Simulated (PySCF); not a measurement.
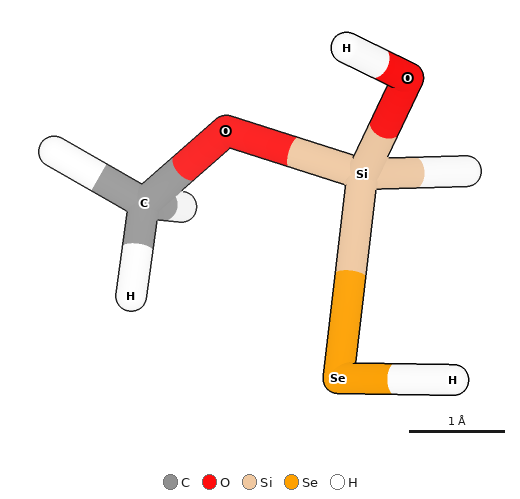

*The starting structure (stick view, seen at a tilt).*

Bond lengths as drawn: C–H 1.06 to 1.10 Å, C–O 1.40 Å, H–O 0.98 Å, H–Se 1.42 Å, H–Si 1.43 Å, O–Si 1.60 to 1.62 Å and Se–Si 2.31 Å.

## Run report: CH$_{6}$O$_{2}$SeSi, geometry relaxation

System: CH$_{6}$O$_{2}$SeSi.
Method: PBE0-D3(BJ)/def2-SVP geometry optimisation, gas phase (PySCF 2.14.0).

Input file:
```
{"job": {"xc": "PBE0", "basis": "def2-SVP", "d3": "d3bj", "grid": 1, "maxiter": 30, "shake": 0.01, "kind": "geom"}, "charge": 0, "multiplicity": 1}
C     -1.524730    -1.024240    -0.756500
O     -0.988540     0.231830    -0.435410
Si     0.523070     0.706780    -0.662660
O      0.803810     2.062140     0.186470
Se     1.885090    -1.015980     0.063820
H     -0.916440    -1.815110    -0.409680
H     -1.656930    -1.091260    -1.841880
H     -2.505030    -1.057730    -0.283420
H      0.891300     1.074820    -1.994430
H      0.446320     2.147070     1.094600
H      3.080200    -0.244150     0.143170
```

The first line tells a small driver script what to run in PySCF; the rest is the geometry in Å.

Launch command:
```bash
OMP_NUM_THREADS=1 python <driver script> task.json out
```

What the program printed:
```
step   0  E = -2882.16512005  max force = 0.034199
step   1  E = -2882.17289578  max force = 0.007341
step   2  E = -2882.17333935  max force = 0.001256
step   3  E = -2882.17341530  max force = 0.000871
step   4  E = -2882.17356699  max force = 0.002367
step   5  E = -2882.17368021  max force = 0.002402
step   6  E = -2882.17378053  max force = 0.001293
step   7  E = -2882.17385656  max force = 0.000989
step   8  E = -2882.17390095  max force = 0.001218
step   9  E = -2882.17401239  max force = 0.001540
step  10  E = -2882.17404356  max force = 0.001378
step  11  E = -2882.17406802  max force = 0.000676
step  12  E = -2882.17407250  max force = 0.001067
step  13  E = -2882.17407554  max force = 0.001538
step  14  E = -2882.17409228  max force = 0.001210
step  15  E = -2882.17410101  max force = 0.000470
step  16  E = -2882.17409792  max force = 0.000343
step  17  E = -2882.17409602  max force = 0.000219
step  18  E = -2882.17409501  max force = 0.000185
step  19  E = -2882.17409529  max force = 0.000189
optimisation converged
```

Trajectory as extended XYZ (Å, eV, eV/Å), 20 frames, from step=0 to step=19:
```
11
Properties=species:S:1:pos:R:3:forces:R:3 step=0 energy=-78427.70766
C    -1.5247   -1.0242   -0.7565   -1.0258   1.6909  -0.5475
O    -0.9885    0.2318   -0.4354   -1.1522  -0.4668   0.1917
Si    0.5231    0.7068   -0.6627    1.7586  -0.0991   0.6954
O     0.8038    2.0621    0.1865   -0.2960   0.9355   1.2702
Se    1.8851   -1.0160    0.0638   -1.1004  -0.7890  -0.0174
H    -0.9164   -1.8151   -0.4097    0.9316  -1.3772   0.5717
H    -1.6569   -1.0913   -1.8419   -0.0758  -0.2755  -0.2372
H    -2.5050   -1.0577   -0.2834   -0.3455  -0.3482   0.0987
H     0.8913    1.0748   -1.9944    0.1225   0.1743  -1.1419
H     0.4463    2.1471    1.0946    0.3740  -0.1901  -0.8444
H     3.0802   -0.2442    0.1432    0.8090   0.7451  -0.0395
11
Properties=species:S:1:pos:R:3:forces:R:3 step=1 energy=-78427.91924
C    -1.5693   -0.9980   -0.7551    0.3723  -0.2155   0.2015
O    -1.0119    0.2443   -0.4279    0.0428   0.1000  -0.0420
Si    0.5466    0.7545   -0.6510   -0.0966  -0.2159   0.0355
O     0.8405    2.0979    0.2563    0.0077  -0.0190  -0.3775
Se    1.8284   -1.0393   -0.0062    0.3523   0.3012   0.0427
H    -0.9431   -1.8437   -0.3764   -0.2555   0.2558  -0.1367
H    -1.6870   -1.1209   -1.8438   -0.0120  -0.0084  -0.0678
H    -2.5602   -1.0757   -0.2883   -0.0592  -0.0014   0.0273
H     0.8239    1.1479   -2.0521    0.0049   0.0624   0.0097
H     0.7211    1.9973    1.2001   -0.0414  -0.0208   0.3584
H     3.0514   -0.1905    0.0483   -0.3154  -0.2383  -0.0511
11
Properties=species:S:1:pos:R:3:forces:R:3 step=2 energy=-78427.93131
C    -1.5724   -0.9972   -0.7519    0.0410  -0.0517   0.0330
O    -1.0071    0.2409   -0.4274    0.0622   0.0090  -0.0066
Si    0.5524    0.7408   -0.6478   -0.0493  -0.0645   0.0045
O     0.8333    2.0895    0.2539   -0.0062  -0.0009   0.0592
Se    1.8585   -1.0298    0.0046   -0.0240   0.0216   0.0238
H    -0.9723   -1.8463   -0.3684   -0.0354   0.0646  -0.0195
H    -1.6840   -1.1236   -1.8430   -0.0089  -0.0016  -0.0035
H    -2.5705   -1.0586   -0.2938   -0.0139  -0.0032  -0.0109
H     0.8290    1.1486   -2.0452    0.0117   0.0108  -0.0041
H     0.7116    1.9952    1.2053    0.0060   0.0081  -0.0390
H     3.0618   -0.1857    0.0175    0.0169   0.0077  -0.0369
11
Properties=species:S:1:pos:R:3:forces:R:3 step=3 energy=-78427.93338
C    -1.5744   -0.9971   -0.7494   -0.0289   0.0075  -0.0168
O    -1.0060    0.2397   -0.4259    0.0287  -0.0113   0.0082
Si    0.5535    0.7365   -0.6427   -0.0244   0.0040  -0.0112
O     0.8308    2.0878    0.2569   -0.0094   0.0033   0.0448
Se    1.8649   -1.0248    0.0150   -0.0361  -0.0179   0.0280
H    -0.9831   -1.8441   -0.3570    0.0157  -0.0150   0.0118
H    -1.6774   -1.1286   -1.8412   -0.0005   0.0007   0.0069
H    -2.5781   -1.0524   -0.3019    0.0024   0.0059  -0.0068
H     0.8339    1.1445   -2.0399    0.0120   0.0015   0.0015
H     0.7068    1.9969    1.2082    0.0066   0.0033  -0.0320
H     3.0694   -0.1846   -0.0183    0.0337   0.0182  -0.0344
11
Properties=species:S:1:pos:R:3:forces:R:3 step=4 energy=-78427.93751
C    -1.5771   -0.9990   -0.7409   -0.1217   0.0976  -0.0909
O    -1.0031    0.2356   -0.4183   -0.0349  -0.0474   0.0440
Si    0.5550    0.7311   -0.6263    0.0402   0.1097  -0.0296
O     0.8201    2.0911    0.2652   -0.0263   0.0043  -0.0082
Se    1.8781   -1.0094    0.0496   -0.0250  -0.0481   0.0262
H    -1.0084   -1.8439   -0.3228    0.0766  -0.1102   0.0526
H    -1.6542   -1.1433   -1.8336    0.0172  -0.0009   0.0174
H    -2.5951   -1.0355   -0.3235    0.0212   0.0077   0.0064
H     0.8474    1.1326   -2.0238    0.0131  -0.0122   0.0095
H     0.6909    2.0098    1.2160    0.0079  -0.0073  -0.0048
H     3.0868   -0.1953   -0.1376    0.0317   0.0068  -0.0227
11
Properties=species:S:1:pos:R:3:forces:R:3 step=5 energy=-78427.94059
C    -1.5764   -1.0018   -0.7320   -0.1054   0.0998  -0.0989
O    -1.0006    0.2312   -0.4054   -0.0666  -0.0483   0.0633
Si    0.5547    0.7327   -0.6105    0.0726   0.1235  -0.0308
O     0.8047    2.1038    0.2689   -0.0390   0.0018  -0.0368
Se    1.8869   -0.9925    0.0846   -0.0133  -0.0402   0.0115
H    -1.0207   -1.8466   -0.2969    0.0672  -0.1104   0.0486
H    -1.6315   -1.1528   -1.8251    0.0190  -0.0031   0.0155
H    -2.6035   -1.0281   -0.3368    0.0238   0.0074   0.0131
H     0.8582    1.1219   -2.0094    0.0111  -0.0187   0.0088
H     0.6742    2.0313    1.2198    0.0089  -0.0098   0.0125
H     3.0944   -0.2253   -0.2533    0.0216  -0.0020  -0.0068
11
Properties=species:S:1:pos:R:3:forces:R:3 step=6 energy=-78427.94332
C    -1.5725   -1.0063   -0.7246   -0.0360   0.0466  -0.0544
O    -0.9980    0.2244   -0.3860   -0.0505  -0.0273   0.0622
Si    0.5531    0.7385   -0.5970    0.0632   0.0665  -0.0204
O     0.7835    2.1233    0.2654   -0.0367   0.0005  -0.0356
Se    1.8950   -0.9734    0.1174   -0.0015  -0.0088  -0.0066
H    -1.0190   -1.8559   -0.2899    0.0247  -0.0442   0.0162
H    -1.6178   -1.1512   -1.8186    0.0095  -0.0027   0.0050
H    -2.6019   -1.0324   -0.3365    0.0108   0.0002   0.0098
H     0.8633    1.1094   -1.9992    0.0048  -0.0163   0.0021
H     0.6580    2.0593    1.2175    0.0087  -0.0055   0.0175
H     3.0965   -0.2619   -0.3448    0.0032  -0.0091   0.0041
11
Properties=species:S:1:pos:R:3:forces:R:3 step=7 energy=-78427.94539
C    -1.5636   -1.0138   -0.7132    0.0509  -0.0301  -0.0008
O    -0.9923    0.2104   -0.3460   -0.0183   0.0106   0.0487
Si    0.5498    0.7472   -0.5780    0.0249  -0.0248  -0.0087
O     0.7480    2.1558    0.2519   -0.0168   0.0020  -0.0069
Se    1.9117   -0.9398    0.1634    0.0047   0.0217  -0.0199
H    -1.0025   -1.8739   -0.3019   -0.0234   0.0367  -0.0187
H    -1.6099   -1.1325   -1.8099   -0.0078   0.0001  -0.0082
H    -2.5902   -1.0525   -0.3204   -0.0060  -0.0065   0.0007
H     0.8600    1.0845   -1.9882   -0.0057  -0.0093  -0.0092
H     0.6385    2.1079    1.2070    0.0075   0.0021   0.0073
H     3.0910   -0.3196   -0.4607   -0.0100  -0.0026   0.0158
11
Properties=species:S:1:pos:R:3:forces:R:3 step=8 energy=-78427.94660
C    -1.5613   -1.0167   -0.7132    0.0626  -0.0503   0.0098
O    -0.9919    0.2032   -0.3286    0.0059   0.0186   0.0347
Si    0.5467    0.7467   -0.5751   -0.0009  -0.0470  -0.0006
O     0.7395    2.1632    0.2419   -0.0039   0.0025   0.0005
Se    1.9161   -0.9317    0.1732    0.0004   0.0282  -0.0132
H    -0.9876   -1.8822   -0.3300   -0.0336   0.0514  -0.0229
H    -1.6245   -1.1119   -1.8113   -0.0110   0.0017  -0.0085
H    -2.5808   -1.0711   -0.3040   -0.0095  -0.0068  -0.0026
H     0.8480    1.0702   -1.9905   -0.0075  -0.0027  -0.0091
H     0.6411    2.1216    1.1986    0.0063   0.0018   0.0019
H     3.0950   -0.3177   -0.4571   -0.0088   0.0026   0.0101
11
Properties=species:S:1:pos:R:3:forces:R:3 step=9 energy=-78427.94963
C    -1.5537   -1.0322   -0.7141    0.0467  -0.0634   0.0072
O    -0.9853    0.1602   -0.2474    0.0738   0.0171  -0.0212
Si    0.5330    0.7353   -0.5605   -0.0792  -0.0759   0.0229
O     0.7031    2.1874    0.1952    0.0346   0.0183   0.0233
Se    1.9488   -0.8849    0.2217   -0.0055   0.0240   0.0066
H    -0.9321   -1.9150   -0.4700   -0.0314   0.0553  -0.0052
H    -1.7007   -1.0144   -1.8086   -0.0120   0.0050  -0.0008
H    -2.5363   -1.1615   -0.2373   -0.0112  -0.0054  -0.0065
H     0.7869    0.9999   -1.9978   -0.0164   0.0105  -0.0062
H     0.6599    2.1778    1.1570    0.0021  -0.0012  -0.0104
H     3.1167   -0.2789   -0.4345   -0.0015   0.0157  -0.0098
11
Properties=species:S:1:pos:R:3:forces:R:3 step=10 energy=-78427.95048
C    -1.5520   -1.0403   -0.7142    0.0136  -0.0306   0.0004
O    -0.9827    0.1421   -0.2226    0.0596   0.0080  -0.0216
Si    0.5265    0.7287   -0.5561   -0.0709  -0.0414   0.0166
O     0.6956    2.1906    0.1815    0.0266   0.0119   0.0166
Se    1.9641   -0.8662    0.2321   -0.0014   0.0096   0.0086
H    -0.9186   -1.9238   -0.5119   -0.0123   0.0219   0.0016
H    -1.7251   -0.9882   -1.8040   -0.0033   0.0019   0.0035
H    -2.5231   -1.1936   -0.2207   -0.0040  -0.0020  -0.0028
H     0.7581    0.9785   -2.0002   -0.0133   0.0100  -0.0026
H     0.6740    2.1905    1.1440    0.0024  -0.0035  -0.0074
H     3.1237   -0.2447   -0.4239    0.0030   0.0143  -0.0128
11
Properties=species:S:1:pos:R:3:forces:R:3 step=11 energy=-78427.95114
C    -1.5486   -1.0565   -0.7091   -0.0348   0.0286  -0.0015
O    -0.9782    0.1141   -0.1897    0.0071  -0.0120  -0.0013
Si    0.5146    0.7215   -0.5497   -0.0184   0.0258  -0.0084
O     0.6838    2.1945    0.1671   -0.0018  -0.0033   0.0011
Se    1.9928   -0.8324    0.2378    0.0051  -0.0138  -0.0007
H    -0.9058   -1.9392   -0.5475    0.0202  -0.0278   0.0062
H    -1.7450   -0.9685   -1.7928    0.0098  -0.0044   0.0040
H    -2.5096   -1.2335   -0.2034    0.0071   0.0005   0.0033
H     0.7110    0.9576   -2.0019   -0.0046   0.0038   0.0024
H     0.6958    2.2043    1.1296    0.0050  -0.0056   0.0026
H     3.1296   -0.1882   -0.4367    0.0055   0.0082  -0.0076
11
Properties=species:S:1:pos:R:3:forces:R:3 step=12 energy=-78427.95126
C    -1.5474   -1.0653   -0.7041   -0.0438   0.0449  -0.0001
O    -0.9800    0.1081   -0.1876   -0.0255  -0.0188   0.0190
Si    0.5072    0.7218   -0.5536    0.0229   0.0549  -0.0220
O     0.6863    2.1911    0.1694   -0.0226  -0.0110  -0.0090
Se    2.0001   -0.8260    0.2170    0.0060  -0.0141  -0.0058
H    -0.9047   -1.9458   -0.5341    0.0267  -0.0436   0.0031
H    -1.7387   -0.9827   -1.7891    0.0132  -0.0078   0.0022
H    -2.5109   -1.2406   -0.2025    0.0098   0.0021   0.0048
H     0.6865    0.9672   -2.0065    0.0021   0.0006   0.0047
H     0.7121    2.1944    1.1317    0.0064  -0.0065   0.0086
H     3.1299   -0.1485   -0.4369    0.0048  -0.0006  -0.0055
11
Properties=species:S:1:pos:R:3:forces:R:3 step=13 energy=-78427.95135
C    -1.5387   -1.0868   -0.6844   -0.0194   0.0432   0.0046
O    -0.9774    0.0891   -0.1666   -0.0688  -0.0240   0.0355
Si    0.4916    0.7287   -0.5543    0.0791   0.0652  -0.0342
O     0.6668    2.1970    0.1719   -0.0419  -0.0109  -0.0153
Se    2.0267   -0.7920    0.1870   -0.0026  -0.0174  -0.0191
H    -0.8974   -1.9659   -0.5006    0.0207  -0.0361   0.0020
H    -1.7148   -1.0107   -1.7723    0.0091  -0.0076  -0.0019
H    -2.5085   -1.2588   -0.1943    0.0083   0.0000   0.0047
H     0.6390    0.9817   -2.0097    0.0041  -0.0031   0.0055
H     0.7269    2.1931    1.1325    0.0084  -0.0037   0.0132
H     3.1261   -0.1018   -0.5053    0.0030  -0.0058   0.0050
11
Properties=species:S:1:pos:R:3:forces:R:3 step=14 energy=-78427.95180
C    -1.5346   -1.0911   -0.6777    0.0071   0.0117   0.0069
O    -0.9786    0.0899   -0.1664   -0.0499  -0.0101   0.0224
Si    0.4876    0.7350   -0.5587    0.0622   0.0299  -0.0187
O     0.6604    2.1991    0.1759   -0.0295  -0.0048  -0.0085
Se    2.0256   -0.7912    0.1684   -0.0056  -0.0020  -0.0166
H    -0.8930   -1.9685   -0.4813    0.0035  -0.0114  -0.0007
H    -1.7020   -1.0262   -1.7676    0.0025  -0.0046  -0.0019
H    -2.5072   -1.2600   -0.1925    0.0019  -0.0018   0.0020
H     0.6302    0.9952   -2.0130    0.0005   0.0007   0.0034
H     0.7267    2.1881    1.1361    0.0063  -0.0017   0.0082
H     3.1252   -0.0966   -0.5194    0.0010  -0.0060   0.0036
11
Properties=species:S:1:pos:R:3:forces:R:3 step=15 energy=-78427.95204
C    -1.5250   -1.1002   -0.6659    0.0242  -0.0199   0.0073
O    -0.9802    0.0892   -0.1630   -0.0118   0.0076  -0.0034
Si    0.4802    0.7461   -0.5643    0.0147  -0.0164   0.0009
O     0.6449    2.2050    0.1811   -0.0057   0.0028   0.0046
Se    2.0242   -0.7851    0.1402   -0.0033   0.0079  -0.0035
H    -0.8811   -1.9732   -0.4528   -0.0090   0.0140  -0.0019
H    -1.6807   -1.0508   -1.7585   -0.0034   0.0004  -0.0009
H    -2.5013   -1.2683   -0.1882   -0.0035  -0.0028  -0.0009
H     0.6130    1.0164   -2.0174   -0.0038   0.0057  -0.0003
H     0.7231    2.1850    1.1405    0.0020   0.0016  -0.0011
H     3.1233   -0.0904   -0.5479   -0.0004  -0.0009  -0.0008
11
Properties=species:S:1:pos:R:3:forces:R:3 step=16 energy=-78427.95195
C    -1.5165   -1.1114   -0.6560    0.0176  -0.0169   0.0044
O    -0.9824    0.0859   -0.1605   -0.0110   0.0112  -0.0036
Si    0.4716    0.7536   -0.5677    0.0093  -0.0138   0.0010
O     0.6337    2.2084    0.1865   -0.0039   0.0013   0.0041
Se    2.0273   -0.7742    0.1169    0.0002   0.0045   0.0021
H    -0.8721   -1.9789   -0.4243   -0.0057   0.0095  -0.0027
H    -1.6588   -1.0762   -1.7510   -0.0032   0.0006  -0.0009
H    -2.4982   -1.2775   -0.1886   -0.0017  -0.0023  -0.0011
H     0.5917    1.0349   -2.0198   -0.0015   0.0037  -0.0010
H     0.7253    2.1814    1.1445    0.0005   0.0023  -0.0019
H     3.1188   -0.0724   -0.5761   -0.0008  -0.0001  -0.0005
11
Properties=species:S:1:pos:R:3:forces:R:3 step=17 energy=-78427.95190
C    -1.5111   -1.1167   -0.6532    0.0075  -0.0112   0.0013
O    -0.9843    0.0851   -0.1605   -0.0041   0.0109  -0.0068
Si    0.4678    0.7574   -0.5682   -0.0006  -0.0089   0.0037
O     0.6253    2.2114    0.1884    0.0002  -0.0005   0.0039
Se    2.0276   -0.7680    0.1124    0.0009   0.0028   0.0031
H    -0.8642   -1.9803   -0.4148   -0.0010   0.0036  -0.0018
H    -1.6489   -1.0870   -1.7490   -0.0016   0.0004  -0.0002
H    -2.4943   -1.2849   -0.1897    0.0002  -0.0016  -0.0002
H     0.5855    1.0422   -2.0198    0.0001   0.0010  -0.0001
H     0.7210    2.1833    1.1460   -0.0006   0.0018  -0.0027
H     3.1160   -0.0687   -0.5877   -0.0010   0.0018  -0.0002
11
Properties=species:S:1:pos:R:3:forces:R:3 step=18 energy=-78427.95188
C    -1.5057   -1.1219   -0.6536   -0.0068   0.0004  -0.0009
O    -0.9871    0.0843   -0.1627    0.0021   0.0055  -0.0095
Si    0.4643    0.7600   -0.5681   -0.0086   0.0008   0.0052
O     0.6172    2.2140    0.1895    0.0015  -0.0015   0.0005
Se    2.0268   -0.7620    0.1134    0.0018  -0.0007   0.0036
H    -0.8543   -1.9808   -0.4124    0.0057  -0.0051  -0.0002
H    -1.6424   -1.0953   -1.7496    0.0012  -0.0003   0.0007
H    -2.4888   -1.2952   -0.1915    0.0027  -0.0008   0.0010
H     0.5824    1.0467   -2.0194    0.0022  -0.0014   0.0007
H     0.7143    2.1862    1.1469   -0.0012   0.0002  -0.0008
H     3.1137   -0.0622   -0.5885   -0.0005   0.0029  -0.0004
11
Properties=species:S:1:pos:R:3:forces:R:3 step=19 energy=-78427.95188
C    -1.5031   -1.1249   -0.6554   -0.0097   0.0053   0.0001
O    -0.9888    0.0834   -0.1647    0.0017   0.0015  -0.0094
Si    0.4626    0.7608   -0.5675   -0.0067   0.0056   0.0049
O     0.6128    2.2153    0.1898   -0.0004  -0.0013  -0.0014
Se    2.0267   -0.7581    0.1169    0.0019  -0.0024   0.0023
H    -0.8485   -1.9813   -0.4142    0.0070  -0.0073   0.0001
H    -1.6402   -1.0986   -1.7514    0.0019  -0.0007   0.0006
H    -2.4855   -1.3015   -0.1931    0.0031  -0.0007   0.0013
H     0.5827    1.0472   -2.0187    0.0025  -0.0015   0.0009
H     0.7093    2.1883    1.1472   -0.0012  -0.0007   0.0004
H     3.1124   -0.0567   -0.5851   -0.0001   0.0022   0.0002
```

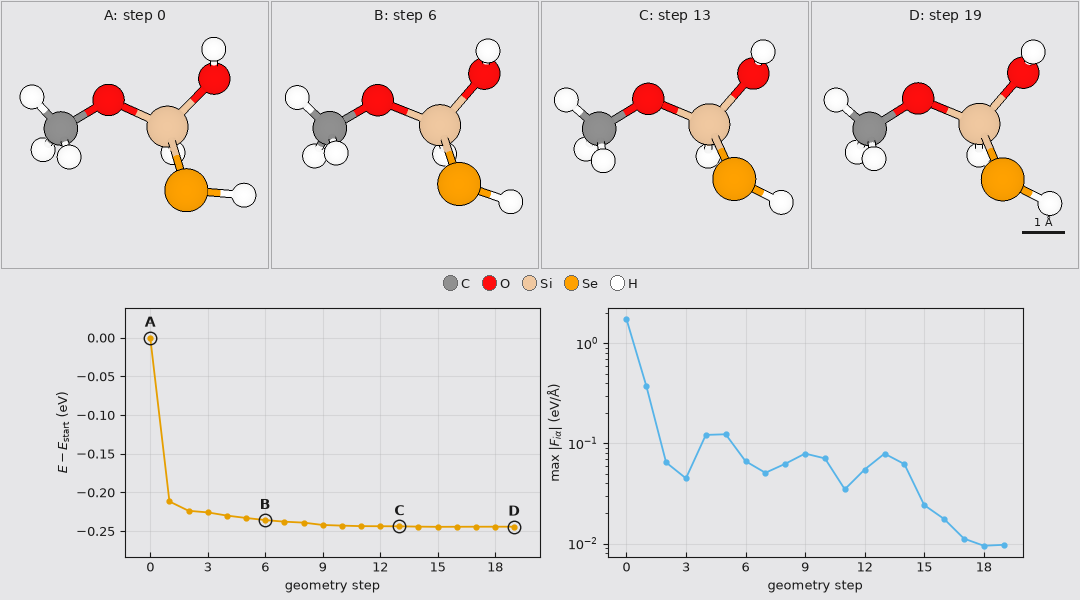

*Frames of the relaxation (ball-and-stick view, seen at a tilt) above the curves, on which the letters mark them (steps are counted from 0).*

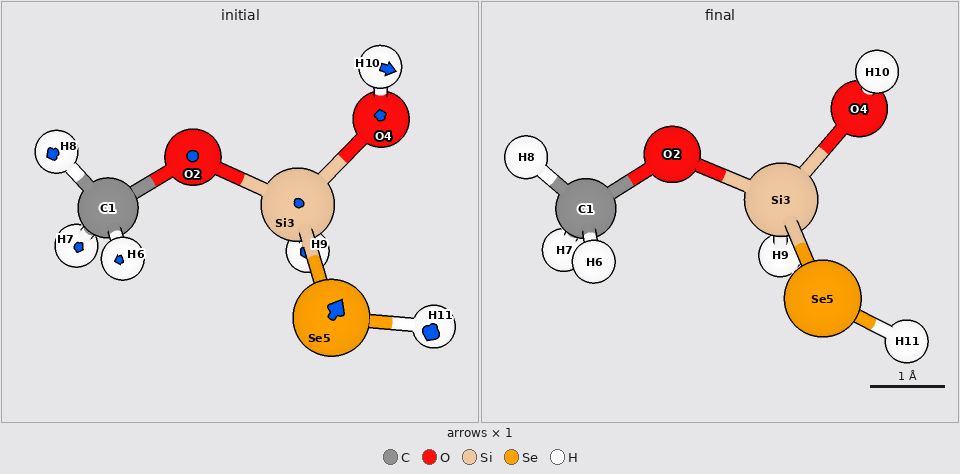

*Before (left) and after (right) the relaxation, at one scale (ball-and-stick view, seen at a tilt). The blue arrows give the displacements, at true length.*

The atom that moves furthest after the best rigid fit is Se5 (0.36 Å). By element the largest moves are Se 0.36 Å, H 0.34 Å, O 0.17 Å, Si 0.13 Å, C 0.05 Å. Distances before and after: Si3–H9 1.430 → 1.484 Å, O2–Si3 1.601 → 1.652 Å, C1–H6 1.056 → 1.105 Å, Se5–H11 1.425 → 1.471 Å. Among the angles that change: O2–Si3–H9 116.9° → 112.9°, Si3–Se5–H11 96.2° → 92.6°, Si3–O4–H10 119.6° → 116.2°. After 19 geometry steps the energy has fallen by 0.244 eV. Largest force component: 1.8 eV/Å at the start, 0.0097 eV/Å at the end. (Atoms are counted from 1 in the order of the input.)

Key numbers:

```tsv
quantity	value
outcome	converged
total energy	−2882.174095 hartree
dipole moment	0.64 D
point group	C1
hardware	1 CPU thread, shared host
wall time	2 min
peak memory	0.53 GiB
```

Hardware: one thread of Arm Neoverse V1. The machine was shared with other jobs.
